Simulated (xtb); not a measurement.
**GFN0-xTB run of C3H11NSi2 (SMILES C=C[SiH2]C[SiH2]N)**

Aim: the energy change on altering one bond length of C3H11NSi2 at GFN0-xTB, from 2 runs. 

The calculation is run with xtb 6.7.1.

16 further runs of the same task are left out: 16 set aside as unsound or not needed.

### 1 The molecule

The species is C3H11NSi2 (17 atoms), meant as a singlet with charge 0. SMILES: `C=C[SiH2]C[SiH2]N`. Geometry: relaxed at GFN2-xTB. This is one conformer, not always the lowest.

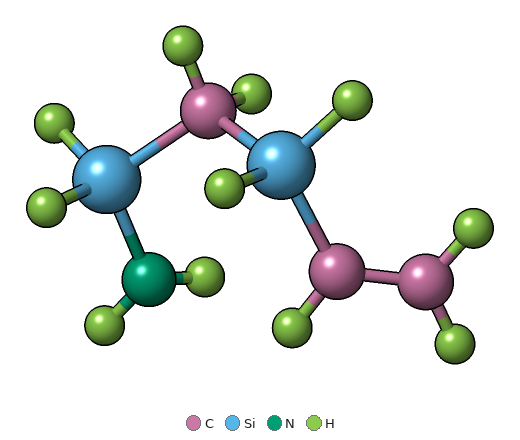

The structure, seen from a chosen angle (carbon pink, silicon blue, nitrogen teal, hydrogen green).

### 2 Energy and forces at GFN0-xTB

The input, coord:

```
$coord angs
    -1.5528900    -0.7792400     2.3209200  C
    -0.4782700    -0.4206300     1.6376500  C
     0.3596300    -1.4597000     0.3098500  Si
     0.1532800    -0.6317000    -1.3889600  C
     0.9898500     1.0562800    -1.6136900  Si
     0.2903300     2.1240000    -0.4548500  N
    -2.0096500    -0.1490600     3.0707500  H
    -2.0280600    -1.7345200     2.1657000  H
    -0.0436500     0.5509800     1.8376500  H
    -0.2629000    -2.7941900     0.2812600  H
     1.7860200    -1.6058800     0.6335300  H
     0.5528300    -1.3049900    -2.1465500  H
    -0.9107200    -0.5339000    -1.6084600  H
     2.4184300     1.0240300    -1.2952500  H
     0.8222700     1.4798600    -3.0187400  H
    -0.7065700     2.1043600    -0.3151000  H
     0.6200800     3.0743200    -0.4157300  H
$end
```

Launch:

```
$ xtb coord --grad --gfn 0 --parallel 1 > run.log 2> xtb.err
```

What it wrote:

```text
* xtb version 6.7.1
[...]
          :  # basis functions                  58          :
[...]
          :  # electrons                        36          :
[...]
 Zeroth order Hamiltonian       ...        0 min,  0.000 sec (  9.167%)
[...]
         ::                     SUMMARY                     ::
         :::::::::::::::::::::::::::::::::::::::::::::::::::::
         :: total energy             -19.005426681119 Eh    ::
         :: gradient norm              0.028535094785 Eh/a0 ::
         :: HOMO-LUMO gap              4.214648422199 eV    ::
         ::.................................................::
         :: H0 energy                -19.091939533495 Eh    ::
         :: repulsion energy           0.286838094188 Eh    ::
         :: electrostat energy        -0.194706049847 Eh    ::
         :: -> Gsolv                   0.000000000000 Eh    ::
         ::    -> Gsasa                0.000000000000 Eh    ::
         ::    -> Gshift               0.000000000000 Eh    ::
         :: dispersion energy         -0.005619191966 Eh    ::
         :: short-range corr.         -0.000000000000 Eh    ::
         :: add. restraining           0.000000000000 Eh    ::
         :: total charge               0.000000000000 e     ::
         :::::::::::::::::::::::::::::::::::::::::::::::::::::
[...]
        18        2.0000           -0.4319749             -11.7546 (HOMO)
        19                         -0.2770894              -7.5400 (LUMO)
[...]
     #   Z          covCN         q      C6AA      α(0)
     1   6 C        2.848    -0.275    37.477    10.001
     2   6 C        2.783    -0.315    38.846    10.176
     3  14 Si       3.640     0.566   135.505    21.546
     4   6 C        3.599    -0.630    41.376     9.399
     5  14 Si       3.569     0.726   131.062    21.255
     6   7 N        2.541    -1.351    72.955    12.785
     7   1 H        0.926     0.138     1.478     1.901
     8   1 H        0.926     0.133     1.515     1.925
     9   1 H        0.925     0.195     1.125     1.659
    10   1 H        0.916    -0.099     5.546     3.684
    11   1 H        0.916    -0.095     5.406     3.637
    12   1 H        0.925     0.147     1.411     1.857
    13   1 H        0.925     0.179     1.213     1.722
    14   1 H        0.918    -0.080     4.926     3.471
[...]
          | TOTAL ENERGY              -19.005426681119 Eh   |
          | GRADIENT NORM               0.028535094785 Eh/α |
          | HOMO-LUMO GAP               4.214648422199 eV   |
           -------------------------------------------------
[...]
```

Standard error:

```text
normal termination of xtb
```

It took 0.034 s on 1 thread of Intel Xeon 6975P-C (Granite Rapids), shared host.

### 3 The distorted shape at the same level

The input, xcontrol:

```
$chrg 0
$spin 0
$end
```

The input, coord:

```
$coord angs
    -1.7701910    -1.2650250     2.2209240  C
    -0.6955710    -0.9064150     1.5376540  C
     0.1423290    -1.9454850     0.2098540  Si
    -0.0640210    -1.1174850    -1.4889560  C
     0.7725490     0.5704950    -1.7136860  Si
     0.0730290     1.6382150    -0.5548460  N
    -2.2269510    -0.6348450     2.9707540  H
    -2.2453610    -2.2203050     2.0657040  H
    -0.0436500     0.5509800     1.8376500  H
    -0.4802010    -3.2799750     0.1812640  H
     1.5687190    -2.0916650     0.5335340  H
     0.3355290    -1.7907750    -2.2465460  H
    -1.1280210    -1.0196850    -1.7084560  H
     2.2011290     0.5382450    -1.3952460  H
     0.6049690     0.9940750    -3.1187360  H
    -0.9238710     1.6185750    -0.4150960  H
     0.4027790     2.5885350    -0.5157260  H
$end
```

Launch:

```
$ xtb -I xcontrol --grad --gfn 0 -P 1 -- coord | tee run.log
```

What it wrote:

```text
* xtb version 6.7.1
[...]
          :  # basis functions                  58          :
[...]
          :  # electrons                        36          :
[...]
 Zeroth order Hamiltonian       ...        0 min,  0.000 sec (  9.165%)
[...]
         ::                     SUMMARY                     ::
         :::::::::::::::::::::::::::::::::::::::::::::::::::::
         :: total energy             -18.952079315386 Eh    ::
         :: gradient norm              0.079821069396 Eh/a0 ::
         :: HOMO-LUMO gap              4.262652122043 eV    ::
         ::.................................................::
         :: H0 energy                -19.018588843441 Eh    ::
         :: repulsion energy           0.267045543195 Eh    ::
         :: electrostat energy        -0.194600702847 Eh    ::
         :: -> Gsolv                   0.000000000000 Eh    ::
         ::    -> Gsasa                0.000000000000 Eh    ::
         ::    -> Gshift               0.000000000000 Eh    ::
         :: dispersion energy         -0.005935312293 Eh    ::
         :: short-range corr.         -0.000000000000 Eh    ::
         :: add. restraining           0.000000000000 Eh    ::
         :: total charge               0.000000000000 e     ::
         :::::::::::::::::::::::::::::::::::::::::::::::::::::
[...]
        18        2.0000           -0.4325243             -11.7696 (HOMO)
        19                         -0.2758748              -7.5069 (LUMO)
[...]
     #   Z          covCN         q      C6AA      α(0)
     1   6 C        2.848    -0.221    35.721     9.764
     2   6 C        1.924    -0.298    40.947    10.322
     3  14 Si       3.640     0.574   135.215    21.523
     4   6 C        3.599    -0.626    41.206     9.380
     5  14 Si       3.569     0.726   131.065    21.256
     6   7 N        2.541    -1.342    72.317    12.729
     7   1 H        0.926     0.130     1.533     1.936
     8   1 H        0.926     0.118     1.633     1.998
     9   1 H        0.066     0.122     3.978     3.646
    10   1 H        0.916    -0.100     5.576     3.693
    11   1 H        0.916    -0.092     5.297     3.600
    12   1 H        0.925     0.146     1.418     1.862
    13   1 H        0.925     0.179     1.212     1.722
    14   1 H        0.918    -0.079     4.888     3.458
[...]
          | TOTAL ENERGY              -18.952079315386 Eh   |
          | GRADIENT NORM               0.079821069396 Eh/α |
          | HOMO-LUMO GAP               4.262652122043 eV   |
           -------------------------------------------------
[...]
```

Standard error:

```text
normal termination of xtb
```

It took 0.034 s on 1 thread of Intel Xeon 6975P-C (Granite Rapids), shared host.

### 4 Outcome

At GFN0-xTB:

| quantity | value |
| --- | --- |
| first shape: total energy | -19.00543 Eh |
| first shape: dipole moment | 2.22 D |
| first shape: HOMO energy | -11.75 eV |
| first shape: LUMO energy | -7.54 eV |
| first shape: HOMO–LUMO gap | 4.21 eV |
| first shape: dispersion energy | -14.75 kJ/mol |
| first shape: largest force on an atom | 0.601 eV/Å |
| first shape: mean polarisability (D4 model) | 110.8 bohr³ |
| distorted shape: total energy | -18.95208 Eh |
| distorted shape: dipole moment | 2.79 D |
| distorted shape: HOMO energy | -11.77 eV |
| distorted shape: LUMO energy | -7.51 eV |
| distorted shape: HOMO–LUMO gap | 4.26 eV |
| distorted shape: dispersion energy | -15.58 kJ/mol |
| distorted shape: largest force on an atom | 3.263 eV/Å |
| distorted shape: mean polarisability (D4 model) | 112.6 bohr³ |
| energy change with the C2–H9 bond stretched from 1.083 to 1.624 Å | 1.452 eV |

What this shows: With the C2–H9 bond stretched from 1.083 to 1.624 Å the energy rises by 1.45 eV (33 kcal/mol). The first shape isn't relaxed at this level, so the change isn't measured from a minimum. The largest force (first shape) is 0.60 eV/Å: the shape isn't a stationary point for this species at this level.
